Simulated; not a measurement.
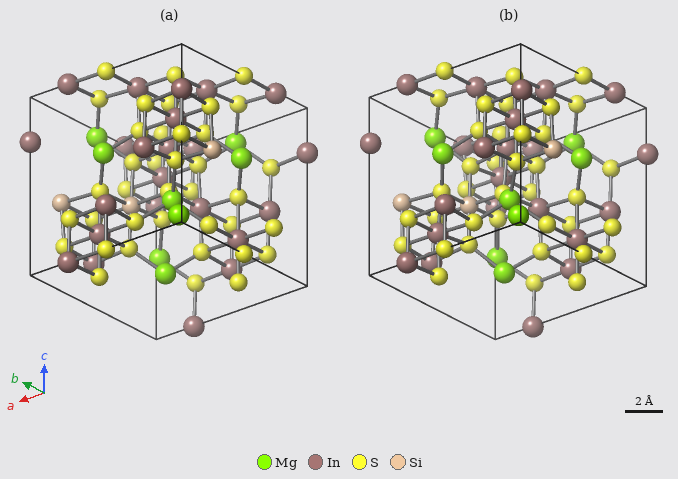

The structure of a defect cell of composition Mg$_{8}$In$_{14}$S$_{32}$Si$_{2}$ before (left) and after (right) a relaxation, at one scale.

A ball-and-stick model of the cell of the calculation (origin shifted), seen from a free direction.

Method: DFT, PBEsol, PAW, plane waves. Settings: plane-wave cutoff 420 eV; k-point mesh 1 × 1 × 1; mesh shifted by (0.25, 0.25, 0.25); no spin polarisation; atoms relaxed in a fixed cell; force threshold 0.03 eV/Å; at most 80 steps.

> Summarise the run.

The energy falls by 1.230 eV per cell of the calculation in 8 geometry steps. Largest force component: 1.1 eV/Å at the start, 0.017 eV/Å at the end. An S atom moves most: 0.31 Å roughly along +a. By element the largest moves are S 0.31 Å, Mg 0.11 Å, In 0.10 Å, Si 0.10 Å. The cell doesn't change. Among the contacts that change: S–Si 2.668 → 2.385 Å, S–Si 2.615 → 2.343 Å, S–Si 2.595 → 2.341 Å, S–Si 2.607 → 2.374 Å. Bond angles that change, for instance: S–In–S 87.0° → 76.1°, S–In–S 87.5° → 77.1°, S–In–S 86.5° → 76.7°.

The PBEsol relaxation behind this (56 atoms in its input) took 14 s of wall time on one NVIDIA GB300 GPU, with 8 threads of Arm Neoverse V2. Launch command: `dft run in.yaml --threads 8 --pin off --max-ram 118750MiB --runs-dir r --events-out ev --progress --plain --backend cuda --devices 0,`. The host was shared, and the program was a development build.
